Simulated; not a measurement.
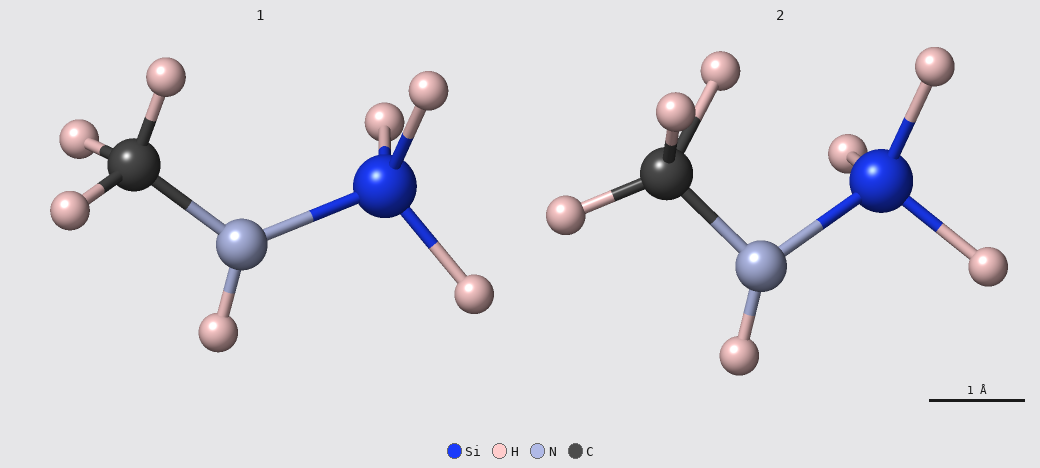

Two geometries of CH$_{7}$NSi (started from a transition state, displaced along its imaginary mode), drawn at one scale. One is the start of a relaxation, the other its converged end. The picture is a ball-and-stick view, seen at a tilt.

All numbers below come from an electronic-structure code, RKS PBE0-D4/def2-TZVP. (force threshold 0.005 eV/Å; at most 200 steps)

Question: Which one is relaxed?

Answer: Structure 1 is the relaxed one. After 15 accepted moves (16 points after the start) the energy has fallen by 50.7 kcal/mol. The largest force component goes from 2.7 to 0.0029 eV/Å. The line search rejected the trial step at point 9 of the run, counted from 0. The atom that moves furthest after the best rigid fit is an H atom (1.48 Å). Largest moves by element: H 1.48 Å, N 0.29 Å, Si 0.26 Å, C 0.17 Å. Some distances before and after: H–Si 2.063 → 3.277 Å, C–H 1.477 → 1.098 Å, C–Si 2.419 → 2.783 Å, C–H 1.155 → 1.094 Å. Bond angles that change, for instance: Si–N–C 101.5° → 123.1°, H–Si–N 121.5° → 108.6°, H–Si–H 101.7° → 110.9°.

The PBE0-D4/def2-TZVP run behind this (10 atoms in its input) took 38 s on 2 threads of Arm Neoverse V2. Command: `dft run in.yaml --threads 2 --pin off --events-out ev --progress --plain --max-ram 4352MiB`. The host was shared, and the program was a development build.
